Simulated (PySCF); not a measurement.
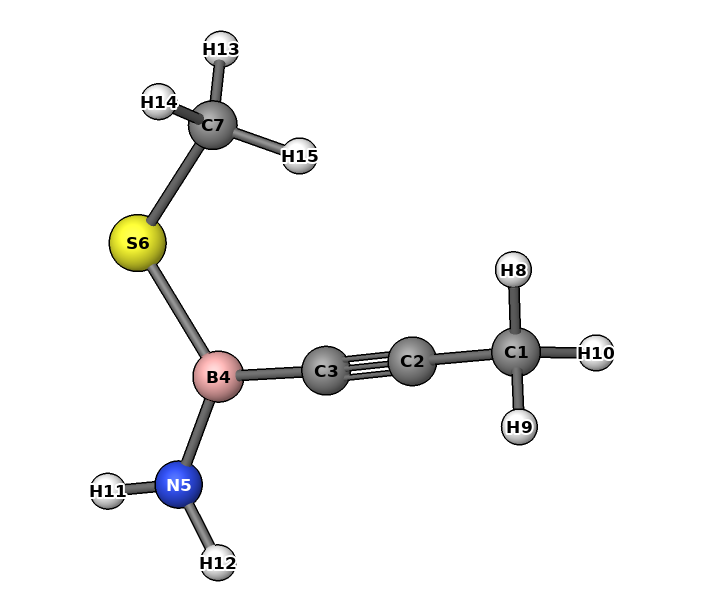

The questions are on isotropic NMR shieldings of the H atoms. The geometry was computed by an optimisation with GFN2-xTB. No frequency run is at hand to confirm it as a minimum. Properties computed with GIAO PBE0/pcSseg-1 NMR shielding, non-relativistic, gas phase (PySCF 2.14.0).

List the isotropic NMR shieldings of the H atoms.

```tsv
atom	σ (ppm)
H8	29.50
H9	29.52
H10	29.51
H11	28.38
H12	28.04
H13	29.58
H14	29.34
H15	28.88
```

The geometry is semi-empirical. Around B such bond lengths and angles can be off by a tenth of an ångström or more and by several degrees, and values that hang on the shape move with them.

The PBE0/pcSseg-1 NMR shielding run behind this (15 atoms in its input) took 32 s (wall time) on one thread of Arm Neoverse N1, with a peak memory of 0.84 GiB. The host was shared, so the time is rough.
